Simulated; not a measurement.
# Infrared and Raman lines of SnSeS

A single layer of SnSeS with a hexagonal cell, 3.0 Å from its lowest to its highest nuclei, with a = 3.694 Å in the plane. The modes were computed with LDA by linear response. Each line is drawn with a width of 12 cm⁻¹, chosen for the plot; the lines are those of transverse modes.

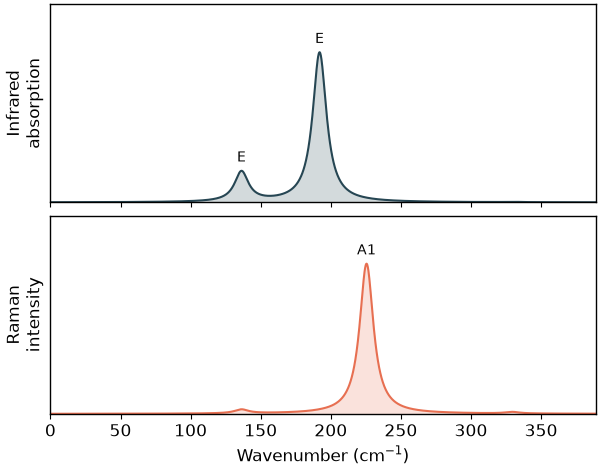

The primitive cell has three atoms, so there are 6 optical modes at the zone centre; they fall on four frequencies. In the infrared spectrum the E mode at 192.0 cm⁻¹ stands out. In the Raman spectrum the A1 mode at 225.5 cm⁻¹ stands out. The crystal lacks a centre of inversion, which lets a mode appear in both spectra: 136 cm⁻¹. Away from the zone centre this structure has imaginary frequencies with LDA, so it isn't stable at this level.

Run time: 3.5 min on 8 threads of Intel Xeon 6975P-C (Granite Rapids), shared host (DFPT phonons and Raman tensors, LDA, SnSeS, 3 atoms, k-mesh 12×12×1, cutoff 420 eV).
